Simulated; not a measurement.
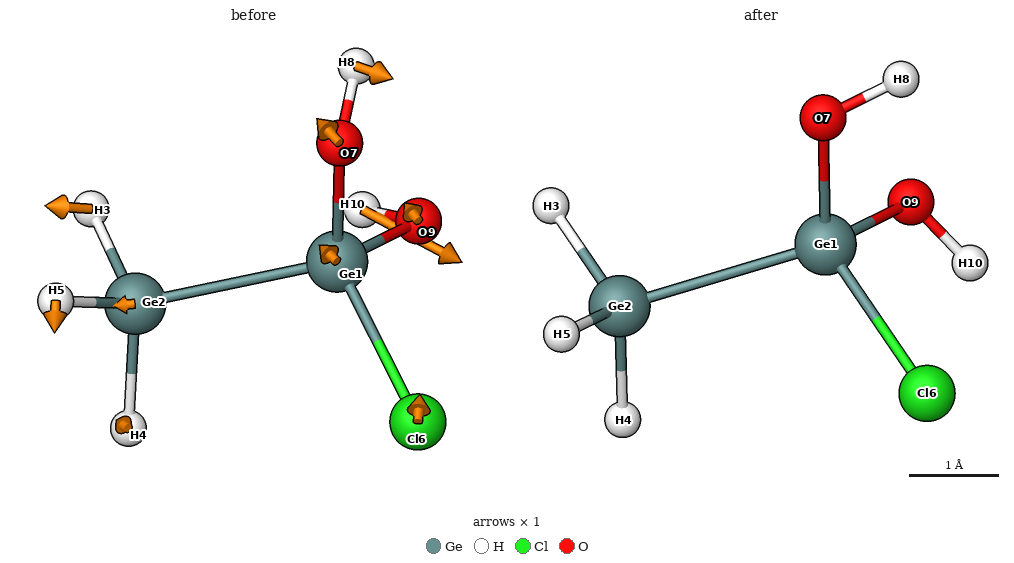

The structure of Ge₂H₅O₂Cl before (left) and after (right) a relaxation, at one scale. The orange arrows give the displacements, at their true length.

A ball-and-stick model, seen from a free direction.

The run prepares the start of a later molecular dynamics calculation, from a guessed geometry.

Theory: RKS BLYP-D4/def2-SVP.

The input:
```yaml
crystal:
  periodic: [false, false, false]
  atoms:
    - { symbol: Ge, position_ang: [0.0, 0.0, 0.0] }
    - { symbol: Ge, position_ang: [0.0, 0.0, 2.4] }
    - { symbol: H, position_ang: [-1.3958, -0.4318, 2.9174] }
    - { symbol: H, position_ang: [1.0719, -0.9929, 2.9174] }
    - { symbol: H, position_ang: [0.324, 1.4247, 2.9174] }
    - { symbol: Cl, position_ang: [2.0935, 0.0, -0.7393] }
    - { symbol: O, position_ang: [-0.8337, 1.4443, -0.5894] }
    - { symbol: H, position_ang: [-1.7915, 1.2136, -0.8118] }
    - { symbol: O, position_ang: [-0.8337, -1.4443, -0.5894] }
    - { symbol: H, position_ang: [-1.2883, -1.91, 0.183] }
basis:
  gaussian: { orbitals: def2-SVP }
hamiltonian:
  xc: blyp
  dispersion: d4
relax:
  f_tol: 0.02
  max_steps: 40
```

Launched with:
```bash
dft run input.yaml --threads 4 --pin off --max-ram 5120MiB --backend cpu --events-out ev --progress --plain --runs-dir out
```

Question: Describe what moved and what it gained.

Answer: The energy falls by 31.0 kJ/mol in 21 accepted moves (22 points after the start). The largest force component goes from 1.5 to 0.018 eV/Å. The line search rejected the trial step at point 18 of the run, counted from 0. H10 moves most after the best rigid fit: 1.33 Å. Largest moves by element: H 1.33 Å, O 0.47 Å, Cl 0.38 Å, Ge 0.34 Å. Some distances before and after: Ge1–Ge2 2.400 → 2.452 Å, Ge1–O9 1.769 → 1.805 Å, O7–H8 1.010 → 0.979 Å, Ge1–O7 1.769 → 1.795 Å. Among the angles between lasting bonds that change: Ge2–Ge1–O9 109.5° → 116.7°, Cl6–Ge1–O9 109.5° → 104.9°, O7–Ge1–O9 109.5° → 106.7°. Among other motions, groups turn about Ge1–O9 by about 115°, Ge1–O7 by about 70°.

Time and hardware: the BLYP-D4/def2-SVP relaxation behind this (10 atoms in its input) took 39 s (wall time) on 4 threads of Arm Neoverse V1, with a peak memory of 0.21 GiB. The host was shared, so the time is rough. The program was a development build.
